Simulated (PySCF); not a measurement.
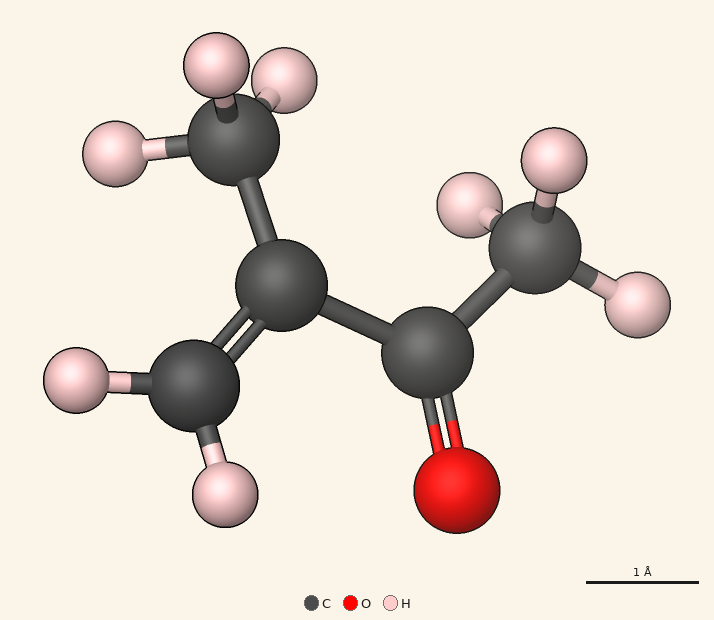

The picture shows a molecular structure as a ball-and-stick model.

Geometry: a frame of a GFN2-xTB molecular-dynamics simulation, not a minimum.

Description:

Formula C5H8O. Its SMILES string is `C=C(C)C(C)=O`. It has no ring. Among its groups: ketone, alkene. Coordination, clear cases only: 2 C trigonal planar; 2 C tetrahedral.

Timing: the PBE0/pcSseg-1 NMR shielding run behind this (14 atoms in its input) took 36 s of wall time on one thread (processor not recorded).
